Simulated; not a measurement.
System: LaBi (model cell, started as CsCl type), space group P4/mmm.

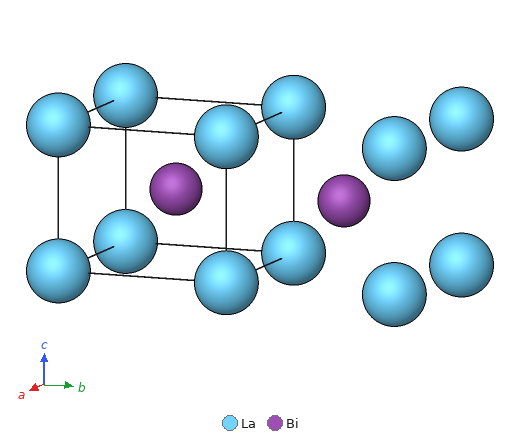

The structure (lanthanum blue, bismuth purple). 1×2×1 cells are drawn. Some periodic images of atoms are drawn too.

The structure is tetragonal, space group P4/mmm (No. 123). The conventional cell has a = 4.224 Å, b = 4.224 Å, c = 3.463 Å, α = 90.00°, β = 90.00°, γ = 90.00°. Nearest to La lie 8 Bi at 3.45 Å and 2 La at 3.46 Å. Bi has 8 La at 3.45 Å and 2 Bi at 3.46 Å nearest. Farther neighbours are not listed.

```
La Bi
1.0
     4.22445    0.00000    0.00000
     0.00000    4.22445    0.00000
     0.00000    0.00000    3.46257
La Bi
1 1
Direct
  0.00000 0.00000 0.00000
  0.50000 0.50000 0.50000
```

Method: DFT PBEsol, scalar-relativistic, plane waves, PAW. Settings: cutoff 420 eV, 10×10×10 k-mesh, Methfessel-Paxton occupations, smearing width 0.15 eV. With no gap, or one that is small against the smearing, the frequencies hang on the k mesh and the smearing, most of all near Kohn anomalies. Spin-orbit coupling is left out, which can matter for the heavy elements here. The starting cell was built on a prototype and not taken from a measurement, so the phase need not exist.

Patterns of degenerate modes are one choice out of their space.

Q: What does the calculation give for the vibrational modes at Γ?

2 atoms give 6 modes, of which three are translations at zero and 3 are optical. In the optical mode the centre of mass rests, so La takes the share M(Bi)/(M(La) + M(Bi)) = 60 % of the kinetic energy. The highest mode in this list at Γ, 106.8 cm⁻¹, has its largest share on La (60 % of the kinetic energy).

The modes at Γ (shares of kinetic energy by element, %):

```
mode  frequency (cm⁻¹)  symmetry  La %  Bi %
   1               0.0  acoustic    40    60
   2               0.0  acoustic    40    60
   3               0.0  acoustic    40    60
   4              58.5       A2u    60    40
   5             106.8        Eu    60    40
   6             106.8        Eu    60    40
```

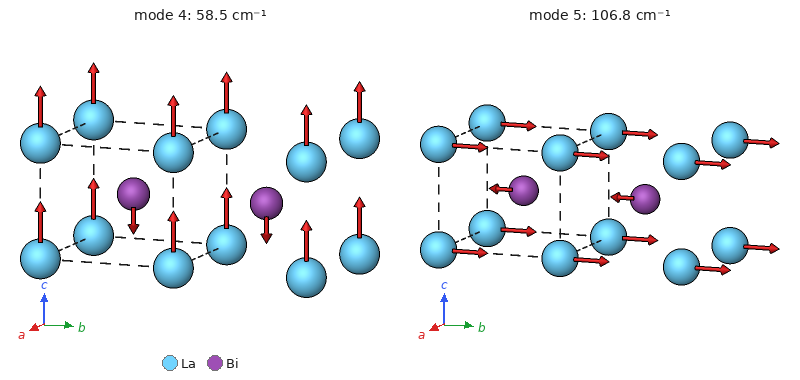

Displacement patterns of modes 4 and 5 at Γ; arrows are exaggerated. 1×2×1 cells are drawn.

Measured cost: 25 s on 4 threads of Arm Neoverse V2, shared host (DFPT phonons, PBEsol, LaBi, 2 atoms, k-mesh 10×10×10, cutoff 420 eV).

[Logs are printed without paths, hosts, clocks, repeated set-up lines and the standing remarks that a program may print on its own settings, such as how far it seeks lower states.]

[Hosts, paths, dates, database ids (printed as entryN), source tags and the programs' standing remarks are cut or masked in the printed files.]
